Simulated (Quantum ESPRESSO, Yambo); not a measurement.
# MoS2 (2H monolayer): G0W0 with Yambo, start to end, part 3 of 3

Aim: the G0W0 gap of MoS2 (2H monolayer) on PBE, step by step.

Quantum ESPRESSO 7.5 and Yambo 5.3.0; PBE and many-body steps on it, plane waves. Known limits of the many-body steps: not at the basis limit; no spin-orbit coupling.

So far. Step 3 (Bands along the symmetry lines): The gap is 1.657 eV, as in the run before at this level. Step 4 (Empty states on the mesh, 6×6×1 mesh, 79 bands): On this mesh the gap is 1.657 eV.

## (6) Screening and self-energy, 6×6×1 mesh, 79 bands, screening to 108.8 eV

G0W0 replaces the xc potential by the self-energy, built once from these orbitals. Only a window of levels is corrected, while the sums run over the empty bands that the input names.

This step: G0W0 on PBE, plane waves, norm-conserving pseudopotentials.

gw1.in reads:

```
HF_and_locXC
gw0
dyson
ppa
em1d
rim_cut
rim_w
RandQpts= 3000000
RandGvec= 100 RL
CUTGeo= "slab z"
RandGvecW= 9 RL
EXXRLvcs= 72 Ry
VXCRLvcs= 288 Ry
Chimod= "HARTREE"
% BndsRnXp
 1 | 79 |
%
NGsBlkXp= 8 Ry
% LongDrXp
 1 | 1 | 0 |
%
% GbndRnge
 1 | 79 |
%
DysSolver= "n"
ExtendOut
PPAPntXp= 27.21138 eV
% QPkrange
 1 | 1 | 12 | 15 |
 7 | 7 | 12 | 15 |
%
```

Command:

```console
$ OMP_NUM_THREADS=2 mpirun -n 4 yambo -F gw1.in -J gw1 -C gw1 > gw1.log
```

Output:

```text
 Yambo, version 5.3.0

 [02] CORE Variables Setup
 =========================

  [... cell, symmetries and grids as in the set-up ...]

  [02.05] Energies & Occupations
  ==============================

  [X] === General ===
  [X] Electronic Temperature                        :  0.000000  0.000000 [eV K]
  [X] Bosonic    Temperature                        :  0.000000  0.000000 [eV K]
  [X] Finite Temperature mode                       : no
  [X] El. density                                   :  0.18495E+24 [cm-3]
  [X] Fermi Level                                   :  0.265298 [eV]

  [X] === Gaps and Widths ===
  [X] Conduction Band Min                           :  1.657324 [eV]
  [X] Valence Band Max                              :  0.000000 [eV]
  [X] Filled Bands                                  :  13
  [X] Empty Bands                                   :   14   79
  [X] Direct Gap                                    :  1.675645 [eV]
  [X] Direct Gap localized at k                     :   7
  [X] Indirect Gap                                  :  1.657324 [eV]
  [X] Indirect Gap between kpts                     :   1   7
  [X] Last valence band width                       :  0.962497 [eV]
  [X] 1st conduction band width                     :  1.095037 [eV]

 [03] Transferred momenta grid and indexing
 ==========================================

 IBZ Q-points                                      :   7
 BZ  Q-points                                      :   36

 K/Q-points units:
 rlu = crystal or reduced units; cc = cartesian coordinates; iku = interal k-units

 Q [1]          [rlu]:  0.000000  0.000000  0.000000
 Q [2]          [rlu]: -0.13403E-16  0.16667       0.0000
 Q [3]          [rlu]: -0.26805E-16  0.33333       0.0000
 Q [4]          [rlu]:  0.40208E-16 -0.50000       0.0000
 Q [5]          [rlu]:  0.166667  0.166667  0.000000
 Q [6]          [rlu]:  0.166667  0.333333  0.000000
 Q [7]          [rlu]:  0.333333  0.333333  0.000000

 [04] Coloumb potential Random Integration (RIM)
 ===============================================

 Performing RIM of v_slab

  [04.01] RIM initialization
  ==========================

  * Diagonal components only detected *

  8 x (sBL volume)        :  0.058105 [a.u.]
  sBZ random points       :  3000000
  Points outside the sBZ  :  24000829
  RL volume               :  0.261470 [a.u.]
  Integrated volume       :  0.261461 [a.u.]

  [04.02] RIM integrals
  =====================

  Gamma point sphere radius             :  0.047170 [a.u.]
  Points outside the sphere             :  2398884
  [Int_sBZ(q=0) 1/q^2]*(Vol_sBZ)^(-1/3) =:  7.613553
                                 should be <:  7.795600

  Summary of Coulomb integrals for non-metallic bands |Q|[au] RIM/Bare

  Q [1] 0.100000E-4 0.976648 * Q [2] 0.200893 1.066528
  Q [5] 0.347956 1.040626 * Q [3] 0.401785 1.032674
  Q [6] 0.531512 1.019833 * Q [4] 0.602678 1.015592
  Q [7] 0.695913 1.011635
  Non-periodic chartesian directions : none
  Optical renormalization            :  30.23562 [au]
  Polarizability dimension           : length

 [05] Coloumb potential CutOffslab
 =================================

 Cut directionsZ
 Slab Cutoff:Z
 Symmetry test passed : yes

 [06] Dipoles
 ============

  [06.01] Setup: observables and procedures
  =========================================

  [WARNING] [x,Vnl] slows the Dipoles computation. To neglect it rename the ns.kb_pp file

 [07] Dynamic Dielectric Matrix (PPA)
 ====================================

 [WR./gw1//ndb.pp]---------------------------------------------------------------
  Brillouin Zone Q/K grids (IBZ/BZ)                :    7   36    7   36
  RL vectors                                       :  12105 [WF]
  Coulomb cutoff potential                         : slab z
  Electronic Temperature                           :  0.000000 [K]
  Bosonic    Temperature                           :  0.000000 [K]
  PPA    diel. fun.  energies                      : Perdew, Burke & Ernzerhof(X)+Perdew, Burke & Ernzerhof(C)
  wavefunctions                                    : Perdew, Burke & Ernzerhof(X)+Perdew, Burke & Ernzerhof(C)
  Global Gauge                                     : length
  X matrix size                                    :   383
  X band range                                     :    1   79
  X e/h energy range                               : -1.000000 -1.000000 [eV]
  X Time ordering                                  : R
  X Hxc Kernel                                     : HARTREE
  X Drude frequency                                :  0.000000  0.000000
  X poles                                          :  100.0000 [o/o]
  RL vectors in the sum                            :  12105
  [r,Vnl] included                                 : yes
  Field direction                                  :  0.707107E-5  0.707107E-5   0.00000
  BZ energy Double Grid                            : no
  BZ energy DbGd points                            : 0
  BZ Q point size factor                           : -1.000000
  X Optical Averaged directions                    : none

 [08] Local Exchange-Correlation + Non-Local Fock
 ================================================

 [VXC] Plane waves :   78259
 [EXS] Plane waves :   9759

 QP @ state[ 1 ] K range:  1  1
 QP @ state[ 1 ] b range:  12  15
 QP @ state[ 2 ] K range:   7   7
 QP @ state[ 2 ] b range:  12  15

 [xc] Functional : Perdew, Burke & Ernzerhof(X)+Perdew, Burke & Ernzerhof(C)
 [xc] LIBXC used to calculate xc functional
  PP Number of Atomic Species                      :  2
  NLCC RL compoments                               :   78259
  PP Number of Atomic Species                      :  2
  NLCC RL compoments                               :   78259

 [xc] E_xc :  -12.42143 [Ha]
      E_xc :  -24.84285 [Ry]

  Local XC kind (lXC) : Perdew, Burke & Ernzerhof(X)+Perdew, Burke & Ernzerhof(C)
  Non-Local XC kind (nlXC) : Hartree-Fock

  Corrections @ K [1] :  [eV]
 <12|nlXC|12> = -17.83048  0.47161E-17 <12|lXC|12> = -16.07671  0.37763E-15
 <13|nlXC|13> = -16.33797 -0.40690E-17 <13|lXC|13> = -15.34936  0.18882E-15
 <14|nlXC|14> = -11.15460  0.35068E-18 <14|lXC|14> = -15.61704  0.37763E-15
 <15|nlXC|15> = -11.15460  0.26553E-18 <15|lXC|15> = -15.61704  0.12820E-31

  Corrections @ K [7] :  [eV]
 <12|nlXC|12> = -17.62196  0.99440E-17 <12|lXC|12> = -14.49069 -0.94408E-16
 <13|nlXC|13> = -16.85911  0.51343E-17 <13|lXC|13> = -16.36297  0.66381E-17
 <14|nlXC|14> = -13.44913  0.50982E-17 <14|lXC|14> = -17.57913 -0.18882E-15
 <15|nlXC|15> = -10.37566  0.66526E-18 <15|lXC|15> = -15.33098 -0.23602E-16

  [08.01] Hartree-Fock occupations report
  =======================================

  [Hartree-Fock] === General ===
  [Hartree-Fock] Electronic Temperature             :  0.000000  0.000000 [eV K]
  [Hartree-Fock] Bosonic    Temperature             :  0.000000  0.000000 [eV K]
  [Hartree-Fock] Finite Temperature mode            : no
  [Hartree-Fock] El. density                        :  0.18495E+24 [cm-3]
  [Hartree-Fock] Fermi Level                        :  0.265298 [eV]

  [Hartree-Fock] === Gaps and Widths ===
  [Hartree-Fock] Conduction Band Min                :  1.934129 [eV]
  [Hartree-Fock] Valence Band Max                   : -0.286826 [eV]
  [Hartree-Fock] Filled Bands                       :  13
  [Hartree-Fock] Empty Bands                        :   14   79
  [Hartree-Fock] Direct Gap                         :  2.581975 [eV]
  [Hartree-Fock] Direct Gap localized at k          :  2
  [Hartree-Fock] Indirect Gap                       :  2.220955 [eV]
  [Hartree-Fock] Indirect Gap between kpts          :   2   5
  [Hartree-Fock] Last valence band width            :  0.701788 [eV]
  [Hartree-Fock] 1st conduction band width          :  5.280666 [eV]

 [09] Dyson equation: Newton solver
 ==================================

  [09.01] RIM-W interpolation
  ===========================

  [WARNING] RIM-W works only for 2D semiconductors with slab cutoff
  Found compatible q grid: 2D
  q_min[ 1 ]:  0.16667      0.71655E-12   0.0000     [rlu]
   0.166667  0.083333  0.000000 [iku]
  q_min[ 2 ]:  0.13403E-16  0.16667       0.0000     [rlu]
  -0.12084E-10  0.16667       0.0000     [iku]
  G-vectors :   9
  G-vectors loaded:   65
  Number of interpolated frequencies:  2

  Evaluating coefficients q = 0
  Evaluating coefficients q = 0

  [09.02] RIM-W integrals
  =======================

  8 x (sBL volume)        :  0.058105 [a.u.]
  sBZ random points       :  3000000
  Points outside the sBZ  :  24000829
  RL volume               :  0.261470 [a.u.]
  Integrated volume       :  0.261461 [a.u.]

  [09.03] RIM integrals
  =====================

  Comparison between head Wc = W - v averages: < Wc > [au] RIM-W/RIM

   < -Wc [Q = 1] > 0.421722E-1 0.608428E-4 * < -Wc [Q = 2] > 0.005298 0.005083
   < -Wc [Q = 3] > 0.914397E-3 0.895847E-3 * < -Wc [Q = 4] > 0.307603E-3 0.304304E-3
   < -Wc [Q = 5] > 0.001334 0.001300 * < -Wc [Q = 6] > 0.435266E-3 0.430219E-3
   < -Wc [Q = 7] > 0.207197E-3 0.205801E-3

  Comparison between head Wc = W - v averages: < Wc > [au] RIM-W/RIM

   < -Wc [G = 1,G`=0] > 0.421722E-1 0.608428E-4 * < -Wc [G = 2,G`=0] >-0.002934 0.000000
   < -Wc [G = 3,G`=0] >-0.002934 0.000000 * < -Wc [G = 4,G`=0] > 0.519387E-4  0.00000
   < -Wc [G = 5,G`=0] > 0.519387E-4  0.00000 * < -Wc [G = 6,G`=0] > 0.166820E-3  0.00000
   < -Wc [G = 7,G`=0] > 0.166820E-3  0.00000 * < -Wc [G = 8,G`=0] >-0.396764E-4  0.00000
   < -Wc [G = 9,G`=0] >-0.396764E-4  0.00000

 [10] G0W0 (W PPA)
 =================

 [  GW  ] Bands range     :    1   79
 [GW/PPA] G damping       :  0.100000 [eV]

 QP @ state[ 1 ] K range:  1  1
 QP @ state[ 1 ] b range:  12  15
 QP @ state[ 2 ] K range:   7   7
 QP @ state[ 2 ] b range:  12  15

  Sc/G bands                                       :    1   79
  Sc/G damping                                     :  0.100000 ev
  Sc bands terminator                              : no
  Sx RL components                                 :   9759

  QP @ state[ 1 ] K range                          :  1  1
  QP @ state[ 1 ] b range                          :  12  15
  QP @ state[ 2 ] K range                          :   7   7
  QP @ state[ 2 ] b range                          :  12  15
  GF energies kind                                 : Perdew, Burke & Ernzerhof(X)+Perdew, Burke & Ernzerhof(C)
  GF WF`s kind                                     : Perdew, Burke & Ernzerhof(X)+Perdew, Burke & Ernzerhof(C)
  Xs energies kind                                 : Perdew, Burke & Ernzerhof(X)+Perdew, Burke & Ernzerhof(C)
  Xs WF`s kind                                     : Perdew, Burke & Ernzerhof(X)+Perdew, Burke & Ernzerhof(C)

 [14] Game Over & Game summary
```

This step gave:

```
G0W0 gap on the points computed              : 2.603 eV
starting gap on the mesh                     : 1.657 eV
k of the valence top                         : 0.3333, 0.3333, 0
k of the conduction bottom                   : 0.3333, 0.3333, 0
least direct G0W0 gap on the computed points : 2.603 eV
Z at the valence top                         : 0.7385
Z at the conduction bottom                   : 0.7343
```

The gap on the mesh goes from 1.66 eV to 2.60 eV, a correction of +0.95 eV.

Limits: finite bands, cutoff and mesh; no spin-orbit coupling. v1 is the top filled band, c1 the lowest empty one. Levels before and after the correction, in eV, zero at the valence-band top of each column:

```tsv
	conduction bottom	valence top
Kohn-Sham	1.66	0.00
G0W0	2.60	0.00
```

```tsv
	level	energy (eV)
Kohn-Sham	(0.333 0.333 0) v2	-2.145
Kohn-Sham	(0.333 0.333 0) v1	-0.018
Kohn-Sham	(0.333 0.333 0) c1	1.657
Kohn-Sham	(0.333 0.333 0) c2	3.058
G0W0	(0.333 0.333 0) v2	-2.668
G0W0	(0.333 0.333 0) v1	0.000
G0W0	(0.333 0.333 0) c1	2.603
G0W0	(0.333 0.333 0) c2	3.922
```

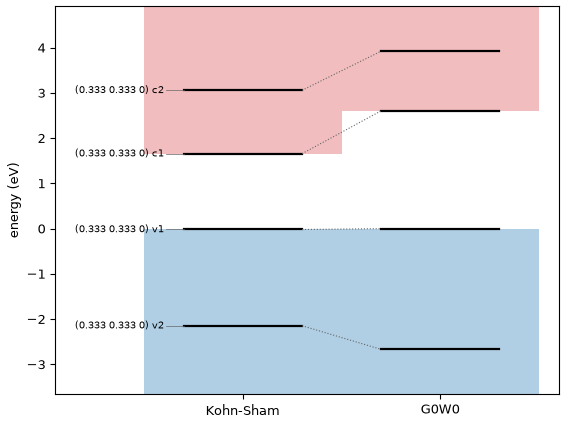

Levels before and after the correction. Shaded: valence and conduction bands.

## (7) Where the time went

Times are wall times on the hardware named with each run, good to a factor of about two.

```tsv
step	time	memory (GiB)
ground state	20 s	0.8
bands along the symmetry lines	9.7 s	0.7
empty states on the mesh	14 s	0.69
```

## (8) Results

```
PBE gap              : 1.66 eV, indirect (only 18 meV under the direct gap)
G0W0 gap on the mesh : 2.60 eV
GW settings          : 6×6×1 mesh, 79 bands, screening to 108.8 eV, Godby-Needs plasmon pole
known limits         : not at the basis limit; no spin-orbit coupling
```

**Reading.** G0W0 moves the gap on the mesh from 1.66 eV to 2.60 eV (+0.95 eV), with Z of 0.74 and 0.73 at the edges. Only 2 of the mesh's irreducible points were corrected, so a valley elsewhere could overtake. The dearest step here is «screening and self-energy». Against experiment, by G0W0@PBE: the gap of 2.60 eV lies +0.44 eV from the measured 2.16 ± 0.02 eV (electronic, 5 K, on epitaxial graphene on SiC, 2017); the gap of 2.60 eV lies +0.42 eV from the measured 2.18 ± 0.005 eV (electronic, 5 K, hBN-encapsulated, 2020); the gap of 2.60 eV lies −0.10 eV from the measured 2.7 ± 0.01 eV (electronic, 80 K, on SiO2/Si, 2017); the direct gap of 2.60 eV lies +0.73 eV from the measured 1.87 eV (exciton, 300 K, 2014); the direct gap of 2.60 eV lies +0.66 eV from the measured 1.9466 ± 0.0006 eV (exciton, encapsulated, 2024). An exciton line or allowed optical edge lies below the quasiparticle gap by the binding energy; a forbidden edge can push the onset above it. The computed sheet is free-standing; a substrate or cover screens it further and lowers both gap and binding, while the exciton line moves little. The calculation has static nuclei and no excitons; a measured gap holds zero-point and thermal motion, which mostly lowers it. Bands and cutoff are finite, so the gap is not at the basis limit. The miss can reach some tenths of an eV and take either sign; the mesh is an error of its own. In the G0W0 run levels were corrected at 2 k points alone, so a gap called «on the mesh» is the least over those, and an edge elsewhere would be missed. The many-body steps are scalar-relativistic: spin-orbit coupling is not in them.

[Paths, hosts, dates, memory and timing lines, banners, echoed tables and standing remarks are left out of the program output.]

[Logs are printed without paths, hosts, clocks, repeated set-up lines and the standing remarks that a program may print on its own settings, such as how far it seeks lower states.]

[Runs of the session that timed out or met a known fault of the program may be left out.]

[Hosts, paths, dates, database ids (printed as entryN), source tags and the programs' standing remarks are cut or masked in the printed files.]
